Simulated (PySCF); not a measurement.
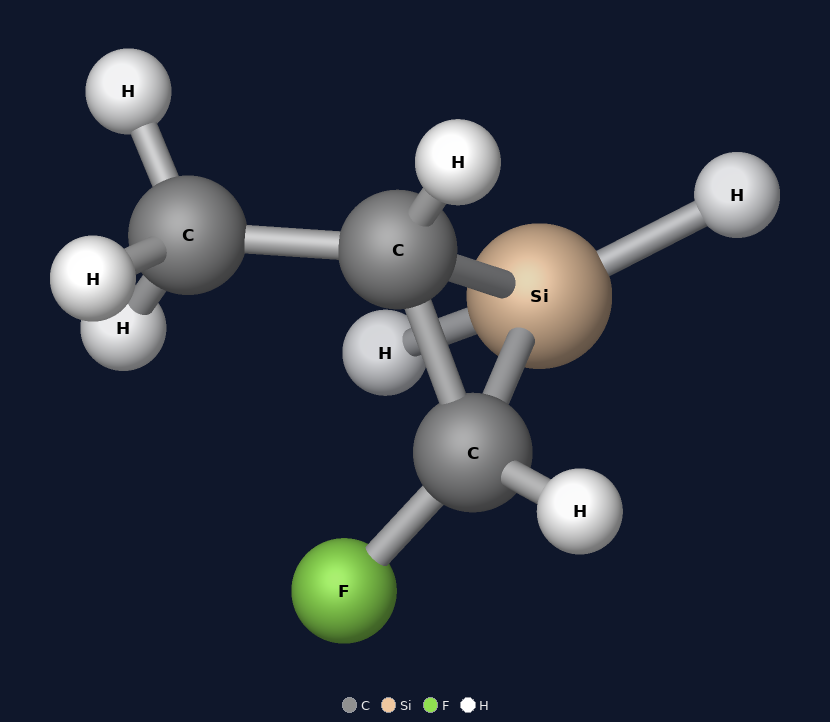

Geometry: a frame of a GFN2-xTB molecular-dynamics simulation, not a minimum. Level of theory: PBE0/pcSseg-1, gas phase (PySCF 2.14.0).

Predict the main results.

The species is C₃H₇FSi (`C[C@@H]1[SiH2][C@@H]1F`).
- dipole moment: 1.80 D
- HOMO energy (Kohn–Sham orbital): −6.53 eV
- LUMO energy (Kohn–Sham orbital): −0.42 eV
- HOMO–LUMO gap: 6.10 eV

Run time: the PBE0/pcSseg-1 NMR shielding run behind this (12 atoms in its input) took 21 s (wall time) on one thread (processor not recorded).
